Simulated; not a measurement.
Run report: CaSnO3, density-of-states calculation

CaSnO3 (5 atoms in the cell), computed with DFT PBE0 form with exact-exchange fraction 0.2, scalar-relativistic, plane waves, PAW, no spin polarisation.

Figures and captions count atoms from 1; the log counts them from 0 in places.

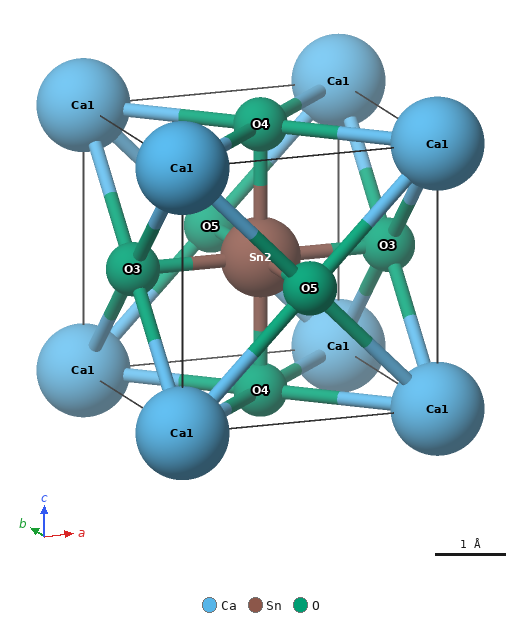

*The structure (ball-and-stick view of the cell of the calculation, seen slightly off an axis; atoms are numbered from 1 in the order of the input). An atom can appear more than once, as a periodic image.*

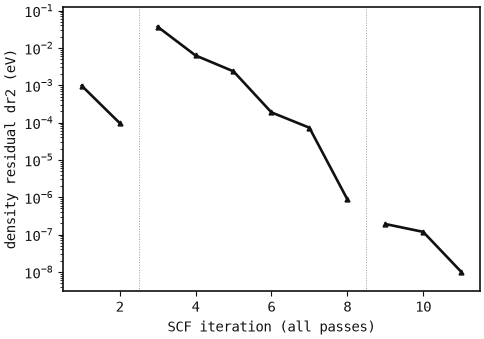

*Convergence of the self-consistent field: density residual dr2 against the SCF iteration. The run starts with a semilocal functional; after that each stretch between dotted lines is one SCF of the hybrid functional between two exact rebuilds of the exchange operator by the outer loop. Early passes are stopped at a loose threshold.*

The passes take 2, 6 and 3 iterations.

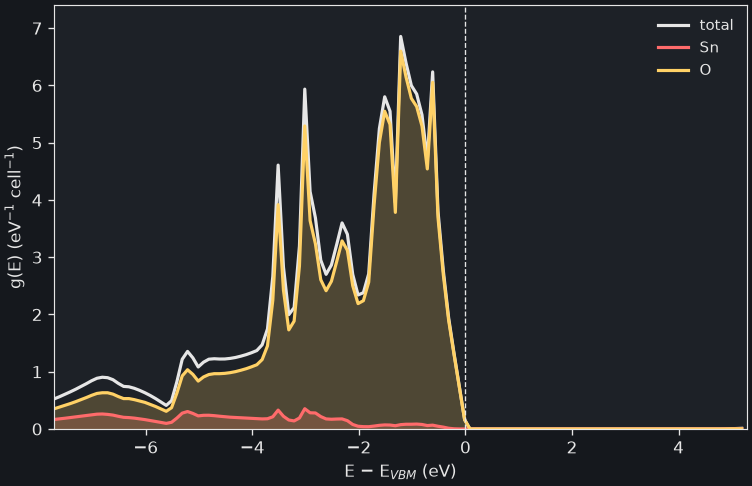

*Density of states (projected on Löwdin-orthogonalised atomic shells), with energies from the valence-band top.*

There is a gap of 4.57 eV on the k-point mesh.

These pictures come from the run below.

**Input**
```yaml
crystal:
  lattice:
    - [3.944997138, 0.0, 0.0]
    - [0.0, 3.944997138, 0.0]
    - [0.0, 0.0, 3.944997138]
  atoms:
    - { symbol: Ca, position: [0.0, 0.0, 0.0] }
    - { symbol: Sn, position: [0.5, 0.5, 0.5] }
    - { symbol: O, position: [0.0, 0.5, 0.5] }
    - { symbol: O, position: [0.5, 0.5, 0.0] }
    - { symbol: O, position: [0.5, 0.0, 0.5] }
basis:
  ecutwfc: 420
  ecutrho_ratio: 4
kpoints:
  mp_grid: { grid: [4, 4, 4] }
hamiltonian:
  xc: { exchange: pbe, correlation: pbe, exx: { coeff: 0.2 } }
scf:
  occupations: { method: gaussian, width: 0.05 }
  n_extra_bands: 13
output:
  forces: true
  stress: true
  eigenvalues: true
  populations: true
  dos: { projected: true, de: 0.02 }
```

Launch command:
```bash
dft run input.yaml --threads 4 --pin off --max-ram 8192MiB --backend cpu --events-out ev --progress --plain --runs-dir out
```

**The program's output**
```
Warning: output.stress: scf.convergence.dr2_threshold = 1e-7 eV (the SCF's general default) is looser than the 5e-10 eV advised for a printed stress (1e-10 eV for each atom of the cell: 5). What an SCF threshold leaves in a stress goes as its square root, and in the free energy as the threshold itself, and one threshold admits the most on a small cell: of the crystals measured, under no hybrid functional and no lock of the moments, on runs that ended without the residual-converged pass, on stresses that held no estimate of that error, the worst erred by over 100 MPa in a component at 1e-7 eV an atom and by under 5 at 1e-10. Set scf.convergence.dr2_threshold to 5e-10 eV or tighter. The threshold is an SCF's pass mark: one that does not reach it within its budget of iterations ends unconverged, or closes short of it on a stop that the run arms, and scf.convergence.dr2_threshold's page says what that costs each kind of run
Warning: output.stress: scf.exx.energy_threshold = 1e-6 eV is looser than the 5e-8 eV advised for a stress under a hybrid functional (1e-8 eV for each atom of the cell: 5). Every SCF of the exchange loop can meet its threshold on dr2 while the loop round them stops early: no threshold on dr2 bounds what that leaves in the stress. Set scf.exx.energy_threshold to 5e-8 eV or tighter. The threshold is the loop's pass mark: a loop that does not reach it within its budget of cycles ends unconverged, and scf.exx.energy_threshold's page has the law
scf.n_extra_bands = 13 over 21 filled bands (N_el = 42.0): the run solves 34 bands
Engine: dft, aarch64-unknown-linux-gnu
Pseudopotentials: kind: paw
Pseudopotential: Ca, paw, valence charge 10, recommended cutoff 420 eV (normal), Ca.paw
Pseudopotential: Sn, paw, valence charge 14, recommended cutoff 420 eV (normal), Sn.paw
Pseudopotential: O, paw, valence charge 6, recommended cutoff 420 eV (normal), O.paw
Functional definition: unnamed
  parameter a_1 = 0.2
  exchange = (1 - a_1)*pbe_x + a_1*exact_x
  correlation = pbe_c
Crystal: 5 atoms, lattice volume = 61.396 Å³
Basis set: ecut = 420 eV, 1213 PW (Γ), exchange–correlation on 54×54×54 points (8 copies of the dense FFT grid, shifted against one another)
Bands: 34, of which v1, the nominal top of the filled ones, is band 21 counted from 1 (20 counted from 0)
Symmetry: 48 space group operations
Space group: Pm-3m (ITA 221), of the structure as read, at distance tolerance 3.9e-5 Å
k-points: 10 of 64
Non-local potential: Ca, projectors of the file, l = 0: 3, l = 1: 2, l = 2: 2
Non-local potential: Sn, projectors of the file, l = 0: 2, l = 1: 2, l = 2: 2, l = 3: 2
Non-local potential: O, projectors of the file, l = 0: 2, l = 1: 2, l = 2: 1
PAW form: soft (Blöchl's): semilocal exchange-correlation on the pseudo side does not see the compensation charge
PAW frozen core: Ca, regenerated for the run's functional, and the local potential with it (the file was generated under x = pbe(κ = 0.804, μ = 0.2195149727645171), c = pbe(β = 0.06672455060314922))
PAW frozen core: Sn, regenerated for the run's functional, and the local potential with it (the file was generated under x = pbe(κ = 0.804, μ = 0.2195149727645171), c = pbe(β = 0.06672455060314922))
PAW frozen core: O, regenerated for the run's functional, and the local potential with it (the file was generated under x = pbe(κ = 0.804, μ = 0.2195149727645171), c = pbe(β = 0.06672455060314922))
PAW one-centre angular grid: Ca, 110 points (default); XC on 64 Gauss nodes
PAW one-centre angular grid: Sn, 590 points (default); XC on 64 Gauss nodes
PAW one-centre angular grid: O, 110 points (default); XC on 64 Gauss nodes
Initial density: superposition of atomic densities (neutral atoms: chi_scale 0, normalization atom), corrected by the library's trained network
Initial wavefunctions: pseudopotential atomic-orbital guess
Functional: x = pbe(κ = 0.804, μ = 0.2195149727645171), c = pbe(β = 0.06672455060314922), warm-up for x = 0.8 pbe(κ = 0.804, μ = 0.2195149727645171) + 0.2 exact, c = pbe(β = 0.06672455060314922)
SCF iter   1: F=—  HF=-9545.927119 eV  |F-HF|=—  |Δ(HF+E_count)|=         —  Δρ=1.46e-3  dr2=9.70e-4  ethr=1.77e-3  ⟨swp⟩=9.3  Hψ=1722  notcnv=0
preconditioner: auto → none  [insulator: Δε(μ)=2.575 eV  Ē_g=20.918 eV  σ=0.050 eV  W_gap=1.00  n_scr=18 (ndim 8)  ℏωp=30.0 eV  f_vac=0.000  D(μ)=0.00/eV (n_scr^D=0)]
iter 2 solved again at ethr=2.29e-7 eV; its pass at ethr=2.31e-6 eV (dr2=9.61e-5 eV) is discarded
SCF iter   2: F=-9545.928043 eV  HF=-9545.927889 eV  |F-HF|=1.54e-4  |Δ(HF+E_count)|=   7.70e-4  Δρ=5.56e-4  dr2=9.72e-5  ethr=2.29e-7  ⟨swp⟩=2.2  Hψ=1492  notcnv=0
SCF 1 stopped early in 2 iterations: F = -9545.928043 eV  dr2 = 9.72e-5
  greatest PAW one-centre occupation: 0.997 electrons in one spin orbital (limit 2), on the Sn atom at site 1 (counted from 0), in its partial waves of l = 2
Initial density: handed on by an earlier stage of this run
Initial wavefunctions: those handed on with the density
Functional: x = 0.8 pbe(κ = 0.804, μ = 0.2195149727645171) + 0.2 exact, c = pbe(β = 0.06672455060314922)
Frozen-core exchange: fock
SCF iter   1: F=—  HF=-9549.442276 eV  |F-HF|=—  |Δ(HF+E_count)|=         —  Δρ=7.32e-3  dr2=3.70e-2  ethr=2.32e-6  ⟨swp⟩=5.9  Hψ=1554  notcnv=0
preconditioner: auto → none  [insulator: Δε(μ)=4.566 eV  Ē_g=23.876 eV  σ=0.050 eV  W_gap=1.00  n_scr=18 (ndim 8)  ℏωp=30.0 eV  f_vac=0.000  D(μ)=0.00/eV (n_scr^D=0)]
SCF iter   2: F=—  HF=-9549.430805 eV  |F-HF|=—  |Δ(HF+E_count)|=   1.15e-2  Δρ=4.74e-3  dr2=6.29e-3  ethr=2.32e-6  ⟨swp⟩=4.0  Hψ=1091  notcnv=0
SCF iter   3: F=—  HF=-9549.440668 eV  |F-HF|=—  |Δ(HF+E_count)|=   9.86e-3  Δρ=2.11e-3  dr2=2.36e-3  ethr=2.32e-6  ⟨swp⟩=4.0  Hψ=708  notcnv=0
SCF iter   4: F=—  HF=-9549.439938 eV  |F-HF|=—  |Δ(HF+E_count)|=   7.30e-4  Δρ=5.73e-4  dr2=1.88e-4  ethr=2.32e-6  ⟨swp⟩=2.3  Hψ=560  notcnv=0
SCF iter   5: F=—  HF=-9549.440182 eV  |F-HF|=—  |Δ(HF+E_count)|=   2.43e-4  Δρ=3.46e-4  dr2=7.30e-5  ethr=3.02e-7  ⟨swp⟩=2.6  Hψ=572  notcnv=0
SCF iter   6: F=-9549.440133 eV  HF=-9549.440163 eV  |F-HF|=3.05e-5  |Δ(HF+E_count)|=   1.81e-5  Δρ=4.39e-5  dr2=8.81e-7  ethr=1.47e-7  ⟨swp⟩=3.0  Hψ=648  notcnv=0
SCF 2 stopped early in 6 iterations: F = -9549.440133 eV  dr2 = 8.81e-7
hybrid outer 1: dexx = +1.226e-2 eV, tail = 2.83e-5 eV
Frozen-core exchange: fock
SCF iter   1: F=—  HF=-9549.440100 eV  |F-HF|=—  |Δ(HF+E_count)|=         —  Δρ=3.02e-5  dr2=1.92e-7  ethr=3.37e-7  ⟨swp⟩=5.2  Hψ=944  notcnv=0
preconditioner: auto → none  [insulator: Δε(μ)=4.568 eV  Ē_g=23.801 eV  σ=0.050 eV  W_gap=1.00  n_scr=18 (ndim 8)  ℏωp=30.0 eV  f_vac=0.001  D(μ)=0.00/eV (n_scr^D=0)]
SCF iter   2: F=—  HF=-9549.440101 eV  |F-HF|=—  |Δ(HF+E_count)|=   6.10e-7  Δρ=2.29e-5  dr2=1.18e-7  ethr=3.90e-10  ⟨swp⟩=4.3  Hψ=959  notcnv=0
SCF iter   3: F=-9549.440101 eV  HF=-9549.440101 eV  |F-HF|=1.35e-10  |Δ(HF+E_count)|=   2.56e-8  Δρ=8.33e-6  dr2=1.01e-8  ethr=2.74e-10  ⟨swp⟩=3.0  Hψ=591  notcnv=0
SCF 3 converged in 3 iterations: F = -9549.440101 eV  dr2 = 1.01e-8
  Residual-converged pass: ⟨swp⟩=3.3  Hψ=674  notcnv=0  max |occ|·‖R‖ = 2.4e-6 eV (tolerance 2.4e-6 eV)  dr2=1.00e-8  dr2_onsite=2.22e-9  max |Δocc| = 0.0e0
hybrid outer 2: dexx = +3.207e-7 eV, tail = 2.92e-8 eV, Δε = 2.19e-3 eV (about 1.03e-4 eV left of the loop's levels)
hybrid SCF converged: 2 outer / 9 inner (+2 warm-up), last move |dexx| = 3.21e-7 eV, tail = 2.92e-8 eV
Stability not checked: this state was not tested for a lower state beside it, because the functional holds exact exchange (a hybrid, or Hartree-Fock), whose exchange loop this test does not read (fock_operator; see scf.lower_state_search)
Free energy (F): -9549.440101 eV
Frozen-core exchange: fock
Harris-Foulkes:  -9549.440101 eV  (|F-HF|=1.35e-10)
Internal energy: -9549.440101 eV  (E = F + TS)
E sigma→0 (E₀):  -9549.440101 eV
Fermi energy:    10.770355 eV
--- Per-component energies (eV) ---
  E_band       = -218.322479
  E_kinetic    = 1003.706660
  E_local      = -2380.935577  (includes V_loc(G=0)·N_el)
  E_nonlocal   = 176.163538
  E_hartree    = 1083.898980
  E_xc         = -603.771546
  E_vxc        = -450.312177  (∫ρ·V_xc dr)
  E_exx        = -113.972743  (= α·E_x^exact, valence–valence)
  E_paw        = -5512.173669  (= ΣΔE_a)
  E_vpaw       = -506.802852  (= ΣTr[D̂ρ^β])
  E_aug_tail   = 0.007285  (compensation charges beyond the density's cutoff)
  E_ewald      = -3202.404156
  E_core_change = 0.041137  (= ΣΔE_core)
  E_smearing   = -0.000000  (= −TS)
  E_closure    = -0.000008  (closes the sum)
  Σ components = -9549.440101   (vs F -9549.440101, Δ=1.82e-12)
--- Forces (eV/Å), atoms counted from 1 ---
  atom   1  Ca     0.00000000    -0.00000000     0.00000000
  atom   2  Sn     0.00000000     0.00000000    -0.00000000
  atom   3  O      0.00000000    -0.00000000     0.00000000
  atom   4  O      0.00000000    -0.00000000    -0.00000000
  atom   5  O      0.00000000    -0.00000000     0.00000000
  max |Σ_I F_I| component: 3.77e-29 eV/Å
--- Stress (GPa, compression-positive) ---
       11.106594      -0.000000       0.000000
        0.000000      11.106594       0.000000
        0.000000       0.000000      11.106594
  P = ⅓ Tr σ = 11.1066 GPa (111.066 kbar)
--- Band table (eV; the first three rows and the last of 10) ---
  k-point 0: bands = ["-33.0923", "-13.4588", "-13.4588", "-12.8608", "-12.8608", "-12.8608", "-11.9063", "-11.9063", "-11.9063", "-11.4793", "-6.9750", "-6.9750", "2.8660", "2.8660", "2.8660", "7.2004", "7.2004", "7.2004", "7.4067", "7.4067", "7.4067", "13.0542", "15.1950", "15.1950", "15.8354", "16.5843", "16.5843", "16.5843", "24.8050", "24.8050", "24.8050", "26.2285", "26.2285", "26.3326"]
  k-point 1: bands = ["-33.0898", "-13.4549", "-13.3452", "-12.8716", "-12.8614", "-12.8614", "-11.9151", "-11.9151", "-11.9057", "-11.0500", "-7.9961", "-6.9608", "3.0178", "3.0178", "3.4016", "6.3854", "6.8148", "7.0240", "7.0240", "7.2742", "7.2742", "14.8701", "15.8199", "15.9342", "16.6672", "17.0311", "17.1551", "17.1551", "22.6607", "24.4710", "24.4710", "25.3087", "25.3087", "25.6588"]
  k-point 2: bands = ["-33.0873", "-13.4509", "-13.3896", "-12.8621", "-12.8621", "-12.6607", "-11.9236", "-11.9236", "-11.9052", "-9.8373", "-9.8065", "-6.9465", "3.1789", "3.1789", "4.1369", "5.3171", "6.4743", "6.8594", "6.8594", "7.1335", "7.1335", "16.5530", "16.6538", "16.7547", "17.1363", "17.7839", "17.7839", "19.5203", "19.6655", "23.9846", "23.9846", "24.0929", "24.6721", "24.6721"]
  k-point 9: bands = ["-33.0779", "-12.9547", "-12.9547", "-12.9547", "-12.4120", "-12.4120", "-11.9401", "-11.9401", "-11.9401", "-9.7266", "-9.7266", "-9.7266", "-1.2766", "5.1295", "5.1295", "5.1295", "8.1602", "8.1602", "8.4859", "8.4859", "8.4859", "15.7892", "15.7892", "15.7892", "17.6997", "17.6997", "18.2565", "20.9052", "20.9052", "20.9052", "22.4132", "23.0903", "23.0903", "23.0903"]
--- Löwdin populations: 5 sites ---
  site symbol       q [e]
     0     Ca      8.2171
     1     Sn     12.2958
     2      O      7.0281
     3      O      7.0281
     4      O      7.0281
  spilling = 0.009587 (of n_electrons = 42.000000)
```

**File populations.tsv**
```
# site	symbol	l	j	q
# orbitals = lowdin
# n_electrons = 42.000000
# spilling = 0.009587
0	Ca	0_3S	-	1.979833
0	Ca	0_4S	-	0.252173
0	Ca	1_3P	-	5.985058
1	Sn	0_5S	-	0.753690
1	Sn	1_5P	-	1.552565
1	Sn	2_4D	-	9.989577
2	O	0_2S	-	1.729669
2	O	1_2P	-	5.298477
3	O	0_2S	-	1.729669
3	O	1_2P	-	5.298477
4	O	0_2S	-	1.729669
4	O	1_2P	-	5.298477
```

**Results in brief**

- outcome: converged
- space group (tolerance 0.01 Å): Pm-3m (221)
- electrons treated: 42
- free energy: −9549.4401 eV
- Fermi energy: 10.770 eV
- gap on the k-point mesh: 4.57 eV
- pressure: 11.11 GPa
- largest force (length of the vector): under 0.001 eV/Å
- hardware: 4 threads of Arm Neoverse V1, 24 GiB of memory available, shared host
- wall time: 10 s (CPU time 33 s)
- peak memory: 1 GiB

**Notes**

Warnings of the run: the exchange loop's threshold is looser than advised for the stress; the SCF threshold is looser than advised for the printed stress. The cell is under a pressure of 11.1 GPa at this level, so it is not at its equilibrium volume.
